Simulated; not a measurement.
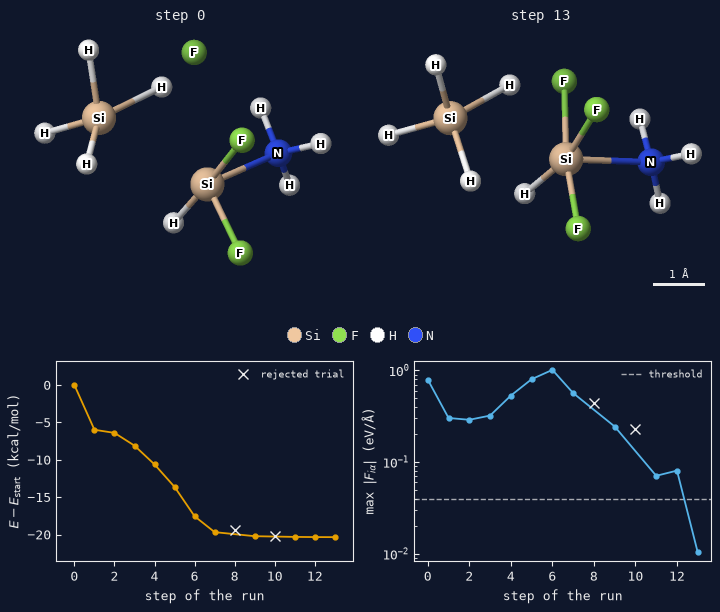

First and last geometry of a constrained relaxation of Si2NH8F3, with the history of the run. The picture is a ball-and-stick view, seen at a tilt.

The reaction that was planned forms Si1–N7, H6–F9, Si2–H8 and breaks Si1–Si2, H6–N7, H8–F9 (atoms numbered from 1 in input order).

Theory: RKS PBE0-D4/def2-SVP.

The input:
```yaml
crystal:
  periodic: [false, false, false]
  atoms:
    - {symbol: Si, position_ang: [-0.372700, -0.520000, -0.661200]}
    - {symbol: Si, position_ang: [-0.608800, -0.528000, 1.891100]}
    - {symbol: F, position_ang: [-0.846600, -1.549500, -1.823900]}
    - {symbol: F, position_ang: [0.977100, -1.432700, -0.417500]}
    - {symbol: H, position_ang: [-1.595200, 0.298600, -0.823400]}
    - {symbol: H, position_ang: [1.080000, 1.360900, -0.939400]}
    - {symbol: N, position_ang: [0.713800, 0.703200, -1.649200]}
    - {symbol: H, position_ang: [0.375900, 0.674900, 1.033800]}
    - {symbol: F, position_ang: [1.084600, 1.740500, 0.727700]}
    - {symbol: H, position_ang: [-1.712500, 0.330300, 2.337500]}
    - {symbol: H, position_ang: [-1.195600, -1.870700, 1.796800]}
    - {symbol: H, position_ang: [0.391100, -0.645000, 2.958400]}
    - {symbol: H, position_ang: [1.498800, 0.216000, -2.071700]}
    - {symbol: H, position_ang: [0.210100, 1.221600, -2.359100]}
basis:
  gaussian: {orbitals: def2-SVP}
hamiltonian: {xc: pbe0, dispersion: d4}
relax: {f_tol: 0.04, max_steps: 150, escape_saddle: false, constraints: [{distance: [0, 6]}, {distance: [5, 8]}, {distance: [1, 7]}, {distance: [0, 1]}, {distance: [5, 6]}, {distance: [7, 8]}]}
```

Launched with:
```bash
dft run in.yaml --threads 5 --pin off --events-out ev --progress --plain --max-ram 66560MiB --backend cpu
```

What do the curves and the structures tell?

Answer. It converged. The energy falls by 20.3 kcal/mol in 11 accepted moves (13 points after the start). The largest force component left free by the constraints goes from 0.79 to 0.01 eV/Å. The line search rejected the trial steps at points 8, 10 of the run, counted from 0. The largest moves after the best rigid fit, 0.67 Å, are those of F4 and H11. Largest moves by element: F 0.67 Å, H 0.67 Å, Si 0.56 Å, N 0.31 Å. Among the contacts that change: Si1–F9 3.027 → 1.880 Å, Si1–H8 2.205 → 1.869 Å, Si2–H11 1.468 → 1.496 Å, Si1–F3 1.624 → 1.650 Å. New bonds form: Si1–F9 (3.03 → 1.88 Å). Among the angles between lasting bonds that change: H8–Si2–H11 144.1° → 116.7°, H8–Si2–H12 91.6° → 108.2°, Si1–N7–H6 104.7° → 92.2°. The run took roughly 2 core-minutes on a shared host.

Hardware: 5 threads of AMD EPYC 7R13. The machine was shared, and the program was a development build.
